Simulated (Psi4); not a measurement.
# AuF (SMILES [F][Au]) at MP2/def2-TZVP (core potential, density fitting for correlation)

What is the energy change on altering one bond length of AuF at MP2/def2-TZVP (core potential, density fitting for correlation)? 

The calculation is run with Psi4 1.11.

4 further runs of the same task are left out: 1 that didn't finish, 3 set aside as unsound or not needed.

**1. The molecule**

The species is AuF (2 atoms), meant as a singlet with charge 0. As SMILES, `[F][Au]`. The shape is that of a PBE0-D4/def2-TZVP optimisation.

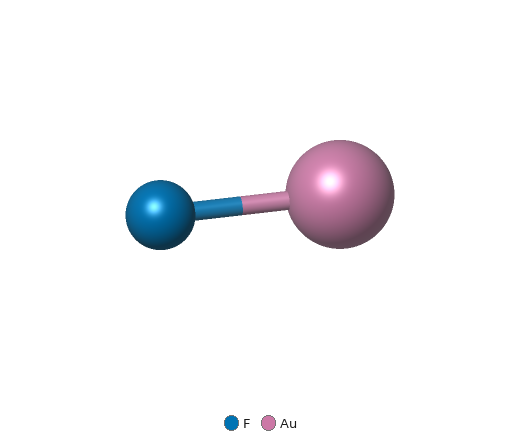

Viewed from a chosen angle; fluorine blue, gold pink.

**2. A single-point energy at MP2/def2-TZVP (core potential, density fitting for correlation)**

Contents of calc.dat:

```
memory 1600 MB

molecule {
  F      1.58680303    -0.61812942     0.78480326
  Au    -1.53124508     0.50455688    -0.77724436
  units au
  symmetry c1
  no_reorient
  no_com
}

set {
  scf_type pk
  num_frozen_docc 1
  mp2_type df
}

e = energy('mp2/def2-TZVP')
print_variables()
```

Started as:

```sh
$ psi4 -i calc.dat -o calc.out -n 1
```

calc.out:

```text
[...]
    !!!  WARNING: ECP capability is in beta. Please check occupations closely.  !!!
[...]
  Running in c1 symmetry.
[...]
  Nuclear repulsion =   46.674225269671112
[...]
  Multiplicity = 1
[...]
  Nalpha       = 14
  Nbeta        = 14
[...]
    Number of basis functions: 71
[...]
   @RHF iter   1:  -234.11374569030426   -6.21559e-01   7.38227e-03 DIIS/ADIIS
[...]
   @RHF iter  14:  -234.23698387596630   -3.26850e-12   4.78829e-09 DIIS
[...]
    Orbital Energies [Eh]
    ---------------------
    Doubly Occupied:
       1A    -26.173057     2A     -4.741316     3A     -2.785672
       4A     -2.776279     5A     -2.776279     6A     -1.433473
       7A     -0.593049     8A     -0.571351     9A     -0.571351
      10A     -0.498364    11A     -0.498364    12A     -0.464895
      13A     -0.464895    14A     -0.417844
[...]
  @RHF Final Energy:  -234.23698387596630
   => Energetics <=
    Nuclear Repulsion Energy =             46.6742252696711120
    One-Electron Energy =                -472.2900419766720006
    Two-Electron Energy =                 191.3788328310345719
    Total Energy =                       -234.2369838759663025
[...]
 Multipole Moments:
 ------------------------------------------------------------------------------------
     Multipole            Electronic (a.u.)      Nuclear  (a.u.)        Total (a.u.)
 ------------------------------------------------------------------------------------
 L = 1.  Multiply by 2.5417464519 to convert [e a0] to [Debye]
 Dipole X            :         12.8665465          -14.8124292           -1.9458828
 Dipole Y            :         -3.3227801            4.0234159            0.7006358
 Dipole Z            :          6.7295852           -7.7044135           -0.9748283
 Magnitude           :                                                    2.2864034
[...]
```

It took 2.5 s on 1 thread of AMD EPYC 7B13 (Zen 3), shared host; peak memory 0.24 GiB.

**3. The distorted shape, same level**

Contents of calc.inp:

```
memory 1.6 GB

molecule {
  F
  Au 1 r2

  r2 = 2.109912
  symmetry c1
  no_reorient
  no_com
}

set scf_type pk
set num_frozen_docc 1
set mp2_type df

energy_value, wavefunction = energy("mp2/def2-TZVP", return_wfn=True)
```

Started as:

```sh
$ psi4 calc.inp calc.out -n 1
```

calc.out:

```text
[...]
    !!!  WARNING: ECP capability is in beta. Please check occupations closely.  !!!
[...]
  Running in c1 symmetry.
[...]
  Nuclear repulsion =   42.887714285984437
[...]
  Multiplicity = 1
[...]
  Nalpha       = 14
  Nbeta        = 14
[...]
    Number of basis functions: 71
[...]
   @RHF iter   1:  -234.11245239437093   -7.09101e-01   7.37900e-03 ADIIS/DIIS
[...]
   @RHF iter  13:  -234.23300217367728   -3.06954e-12   7.07226e-09 DIIS
[...]
    Orbital Energies [Eh]
    ---------------------
    Doubly Occupied:
       1A    -26.147120     2A     -4.745647     3A     -2.787883
       4A     -2.783893     5A     -2.783892     6A     -1.395566
       7A     -0.557441     8A     -0.540851     9A     -0.540851
      10A     -0.508074    11A     -0.508074    12A     -0.468722
      13A     -0.468722    14A     -0.429619
[...]
  @RHF Final Energy:  -234.23300217367728
   => Energetics <=
    Nuclear Repulsion Energy =             42.8877142859844369
    One-Electron Energy =                -464.9087225751272854
    Two-Electron Energy =                 187.7880061154655778
    Total Energy =                       -234.2330021736772778
[...]
 Multipole Moments:
 ------------------------------------------------------------------------------------
     Multipole            Electronic (a.u.)      Nuclear  (a.u.)        Total (a.u.)
 ------------------------------------------------------------------------------------
 L = 1.  Multiply by 2.5417464519 to convert [e a0] to [Debye]
 Dipole X            :          0.0000003            0.0000000            0.0000003
 Dipole Y            :          0.0000000            0.0000000            0.0000000
 Dipole Z            :         28.7228187          -26.0634180            2.6594007
 Magnitude           :                                                    2.6594007
[...]
```

Run time: 2.6 s. Hardware: 1 thread of AMD EPYC 7B13 (Zen 3), shared host; peak memory 0.24 GiB.

**4. Results**

At MP2/def2-TZVP (core potential, density fitting for correlation), 1 core orbital frozen:

| quantity | value |
| --- | --- |
| first shape: total energy | -234.89971 Eh |
| first shape: HOMO energy (Hartree–Fock orbitals) | -11.37 eV |
| first shape: LUMO energy (Hartree–Fock orbitals) | -0.67 eV |
| first shape: HOMO–LUMO gap (Hartree–Fock orbitals) | 10.70 eV |
| first shape: correlation energy (1 core orbital frozen) | -662.7 mEh |
| distorted shape: total energy | -234.88900 Eh |
| distorted shape: HOMO energy (Hartree–Fock orbitals) | -11.69 eV |
| distorted shape: LUMO energy (Hartree–Fock orbitals) | -1.03 eV |
| distorted shape: HOMO–LUMO gap (Hartree–Fock orbitals) | 10.66 eV |
| distorted shape: correlation energy (1 core orbital frozen) | -656.0 mEh |
| energy change with the F1–Au2 bond stretched from 1.939 to 2.110 Å | 0.291 eV |

What this shows: With the F1–Au2 bond stretched from 1.939 to 2.110 Å the energy rises by 0.29 eV (6.7 kcal/mol). The first shape isn't relaxed at this level, so the change isn't measured from a minimum.
